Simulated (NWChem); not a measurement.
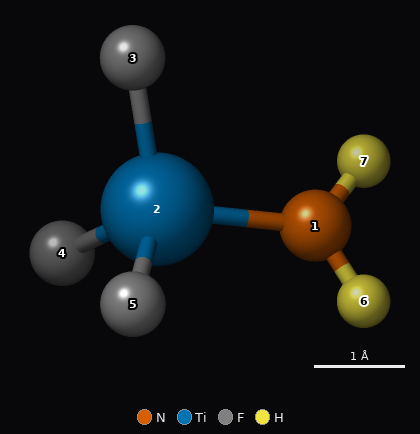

The input geometry (ball-and-stick view, seen at a tilt; atoms are numbered from 1 in the order of the input). Sticks mark near contacts. Bond lengths as drawn: F–Ti 1.75 to 1.76 Å, H–N 1.01 Å and N–Ti 1.85 Å.

Energy and gradient calculation of TiNH₂F₃ (part 1 of 2)

- system: TiNH₂F₃
- method: HF/3-21G, RHF (NWChem 7.3.0)

The geometry comes from this level: PBE0-D4/def2-TZVP.

## The input
```
start test
title "F3H2NTi hf"
memory stack 880 mb heap 220 mb global 1100 mb
geometry noautosym nocenter noautoz
 N     -0.612600     0.873900     0.337800
 Ti     0.424800    -0.560700    -0.211700
 F      0.934000    -1.421800     1.226000
 F     -0.526700    -1.653600    -1.211600
 F      1.735700     0.076100    -1.184100
 H     -0.731800     1.728800    -0.188400
 H     -1.162200     0.889200     1.186200
end
basis spherical bse
 * library 3-21G
end
scf
 singlet
 rhf
 thresh 1e-08
 maxiter 80
 print medium
end
task scf gradient
```

Command:
```bash
nwchem test.nw > test.out
```

## Output
```
Northwest Computational Chemistry Package (NWChem) 7.3.0
             --------------------------------------------------------

           Job information
           ---------------

    nwchem branch   = 7.3.0
    use scalapack   = T
    input           = test.nw
    prefix          = test.
    data base       = ./test.db
    status          = startup
    nproc           =        1

           Memory information
           ------------------

    heap     =     28835840 doubles =      220.0 Mbytes
    stack    =    115343357 doubles =      880.0 Mbytes
    global   =    144179200 doubles =     1100.0 Mbytes (distinct from heap & stack)
    total    =    288358397 doubles =     2200.0 Mbytes
    verify   = yes
    hardfail = no

           Directory information
           ---------------------

  0 permanent = .
  0 scratch   = .

                                NWChem Input Module
                                -------------------

                                    F3H2NTi hf
                                    ----------

 Scaling coordinates for geometry "geometry" by  1.889725989
 (inverse scale =  0.529177249)

                             Geometry "geometry" -> ""
                             -------------------------

 Output coordinates in angstroms (scale by  1.889725989 to convert to a.u.)

  No.       Tag          Charge          X              Y              Z
 ---- ---------------- ---------- -------------- -------------- --------------
    1 N                    7.0000    -0.61260000     0.87390000     0.33780000
    2 Ti                  22.0000     0.42480000    -0.56070000    -0.21170000
    3 F                    9.0000     0.93400000    -1.42180000     1.22600000
    4 F                    9.0000    -0.52670000    -1.65360000    -1.21160000
    5 F                    9.0000     1.73570000     0.07610000    -1.18410000
    6 H                    1.0000    -0.73180000     1.72880000    -0.18840000
    7 H                    1.0000    -1.16220000     0.88920000     1.18620000

      Atomic Mass
      -----------

      N                 14.003070
      Ti                45.948000
      F                 18.998400
      H                  1.007825

 Effective nuclear repulsion energy (a.u.)     326.8293098663

            Nuclear Dipole moment (a.u.)
            ----------------------------
        X                 Y               Z
 ---------------- ---------------- ----------------
    42.4251043340   -57.8138989494   -22.3409075548

            XYZ format geometry
            -------------------
     7
 geometry
 N                    -0.61260000     0.87390000     0.33780000
 Ti                    0.42480000    -0.56070000    -0.21170000
 F                     0.93400000    -1.42180000     1.22600000
 F                    -0.52670000    -1.65360000    -1.21160000
 F                     1.73570000     0.07610000    -1.18410000
 H                    -0.73180000     1.72880000    -0.18840000
 H                    -1.16220000     0.88920000     1.18620000

 ==============================================================================
                                internuclear distances
 ------------------------------------------------------------------------------
       center one      |      center two      | atomic units |  angstroms
 ------------------------------------------------------------------------------
    2 Ti               |   1 N                |     3.50300  |     1.85371
    3 F                |   2 Ti               |     3.30986  |     1.75150
    4 F                |   2 Ti               |     3.32698  |     1.76056
    5 F                |   2 Ti               |     3.31082  |     1.75201
    6 H                |   1 N                |     1.91035  |     1.01091
    7 H                |   1 N                |     1.91047  |     1.01098
 ------------------------------------------------------------------------------
                         number of included internuclear distances:          6
 ==============================================================================

 ==============================================================================
                                 internuclear angles
 ------------------------------------------------------------------------------
        center 1       |       center 2       |       center 3       |  degrees
 ------------------------------------------------------------------------------
    2 Ti               |   1 N                |   6 H                |   124.48
    2 Ti               |   1 N                |   7 H                |   124.38
    6 H                |   1 N                |   7 H                |   111.09
    1 N                |   2 Ti               |   3 F                |   107.45
    1 N                |   2 Ti               |   4 F                |   110.26
    1 N                |   2 Ti               |   5 F                |   107.58
    3 F                |   2 Ti               |   4 F                |   108.55
    3 F                |   2 Ti               |   5 F                |   114.63
    4 F                |   2 Ti               |   5 F                |   108.35
 ------------------------------------------------------------------------------
                            number of included internuclear angles:          9
 ==============================================================================

 Summary of "ao basis" -> "" (spherical)
 ------------------------------------------------------------------------------
       Tag                 Description            Shells   Functions and Types
 ---------------- ------------------------------  ------  ---------------------
 *                           3-21G                    on all atoms

                      Basis "ao basis" -> "ao basis" (spherical)
                      -----
  [basis functions not shown]

 Summary of "ao basis" -> "ao basis" (spherical)
 ------------------------------------------------------------------------------
       Tag                 Description            Shells   Functions and Types
 ---------------- ------------------------------  ------  ---------------------
 N                           3-21G                   5        9   3s2p
 Ti                          3-21G                  11       27   5s4p2d
 F                           3-21G                   5        9   3s2p
 H                           3-21G                   2        2   2s

                                 NWChem SCF Module
                                 -----------------

                                    F3H2NTi hf

  ao basis        = "ao basis"
  functions       =    67
  atoms           =     7
  closed shells   =    29
  open shells     =     0
  charge          =   0.00
  wavefunction    = RHF
  input vectors   = atomic
  output vectors  = ./test.movecs
  use symmetry    = F
  symmetry adapt  = F

 Summary of "ao basis" -> "ao basis" (spherical)
 ------------------------------------------------------------------------------
       Tag                 Description            Shells   Functions and Types
 ---------------- ------------------------------  ------  ---------------------
 N                           3-21G                   5        9   3s2p
 Ti                          3-21G                  11       27   5s4p2d
 F                           3-21G                   5        9   3s2p
 H                           3-21G                   2        2   2s

 Forming initial guess at       0.1s

      Superposition of Atomic Density Guess
      -------------------------------------

 Sum of atomic energies:       -1195.78713824

      Non-variational initial energy
      ------------------------------

 Total energy =   -1195.664244
 1-e energy   =   -2299.003350
 2-e energy   =     776.509796
 HOMO         =      -0.350809
 LUMO         =      -0.028467

 Starting SCF solution at       0.2s

 ----------------------------------------------
         Quadratically convergent ROHF

 Convergence threshold     :          1.000E-08
 Maximum no. of iterations :           80
 Final Fock-matrix accuracy:          1.000E-10
 ----------------------------------------------

              iter       energy          gnorm     gmax       time
             ----- ------------------- --------- --------- --------
                 1    -1196.2289239108  2.22D+00  4.30D-01      0.5
                 2    -1196.5277605129  3.82D-01  9.25D-02      1.2
                 3    -1196.5400318690  3.50D-02  1.13D-02      1.8
                 4    -1196.5402518898  1.02D-03  2.44D-04      2.8
                 5    -1196.5402520802  7.70D-07  1.75D-07      4.4
                 6    -1196.5402520802  8.15D-10  1.83D-10      6.1

       Final RHF  results
       ------------------

         Total SCF energy =  -1196.540252080160
      One-electron energy =  -2297.898686889121
      Two-electron energy =    774.529124942707
 Nuclear repulsion energy =    326.829309866254

        Time for solution =      5.9s

             Final eigenvalues
             -----------------

              1
    1 -182.4182
    2  -26.1445
    3  -26.1440
    4  -26.1333
    5  -21.7013
    6  -18.0483
    7  -18.0474
    8  -18.0471
    9  -15.4924
   10   -3.1193
   11   -2.0405
   12   -2.0348
   13   -2.0252
   14   -1.5309
   15   -1.5157
   16   -1.5097
   17   -1.1326
   18   -0.6823
   19   -0.6594
   20   -0.6554
   21   -0.6425
   22   -0.6312
   23   -0.6296
   24   -0.6185
   25   -0.6051
   26   -0.6029
   27   -0.5955
   28   -0.5764
   29   -0.4362
   30    0.0578
   31    0.0710
   32    0.0728
   33    0.0767
   34    0.0794
   35    0.0854
   36    0.1074
   37    0.1151
   38    0.1297
   39    0.2878

                       ROHF Final Molecular Orbital Analysis
                       -------------------------------------

 Vector   17  Occ=2.000000D+00  E=-1.132571D+00
              MO Center= -6.9D-01,  9.6D-01,  3.7D-01, r^2= 7.7D-01
   Bfn.  Coefficient  Atom+Function         Bfn.  Coefficient  Atom+Function
  ----- ------------  ---------------      ----- ------------  ---------------
     6      0.691399  1 N  s                  1     -0.222265  1 N  s
     2      0.198038  1 N  s

 Vector   18  Occ=2.000000D+00  E=-6.822806D-01
              MO Center= -5.2D-01,  8.4D-01,  3.5D-01, r^2= 1.8D+00
   Bfn.  Coefficient  Atom+Function         Bfn.  Coefficient  Atom+Function
  ----- ------------  ---------------      ----- ------------  ---------------
     5      0.295501  1 N  pz                 9      0.294597  1 N  pz
    64     -0.202627  6 H  s                 66      0.202455  7 H  s
     4     -0.180674  1 N  py                 8     -0.180163  1 N  py

 Vector   19  Occ=2.000000D+00  E=-6.593619D-01
              MO Center=  1.0D+00, -7.8D-01, -1.3D-01, r^2= 2.9D+00
   Bfn.  Coefficient  Atom+Function         Bfn.  Coefficient  Atom+Function
  ----- ------------  ---------------      ----- ------------  ---------------
    61      0.347418  5 F  px                57      0.309651  5 F  px
    43      0.307565  3 F  px                39      0.273198  3 F  px
    45      0.178138  3 F  pz                41      0.159767  3 F  pz

 Vector   20  Occ=2.000000D+00  E=-6.554029D-01
              MO Center=  8.3D-01, -8.4D-01, -2.3D-01, r^2= 3.1D+00
   Bfn.  Coefficient  Atom+Function         Bfn.  Coefficient  Atom+Function
  ----- ------------  ---------------      ----- ------------  ---------------
    63      0.306517  5 F  pz                44     -0.276410  3 F  py
    59      0.270643  5 F  pz                40     -0.242970  3 F  py
    54      0.203514  4 F  pz                45      0.195287  3 F  pz
    50      0.180340  4 F  pz                41      0.175747  3 F  pz

 Vector   21  Occ=2.000000D+00  E=-6.425358D-01
              MO Center=  5.3D-01, -9.9D-01, -4.6D-01, r^2= 3.1D+00
   Bfn.  Coefficient  Atom+Function         Bfn.  Coefficient  Atom+Function
  ----- ------------  ---------------      ----- ------------  ---------------
    53      0.287302  4 F  py                44      0.278357  3 F  py
    49      0.257274  4 F  py                40      0.247563  3 F  py
    63      0.195324  5 F  pz                54      0.192871  4 F  pz
    62      0.187323  5 F  py                50      0.171673  4 F  pz
    59      0.172212  5 F  pz                58      0.169241  5 F  py

 Vector   22  Occ=2.000000D+00  E=-6.312178D-01
              MO Center=  5.9D-01, -9.8D-01, -4.2D-01, r^2= 3.1D+00
   Bfn.  Coefficient  Atom+Function         Bfn.  Coefficient  Atom+Function
  ----- ------------  ---------------      ----- ------------  ---------------
    52      0.342165  4 F  px                48      0.293328  4 F  px
    63     -0.253049  5 F  pz                43     -0.228166  3 F  px
    59     -0.218509  5 F  pz                45      0.202905  3 F  pz
    39     -0.196997  3 F  px                62      0.188778  5 F  py
    41      0.173351  3 F  pz                58      0.161125  5 F  py
```

Cost: the NWChem run behind this (7 atoms in its input) took 8.4 s on one thread of AMD EPYC 7R43 (Zen 3). The host was shared with other jobs.
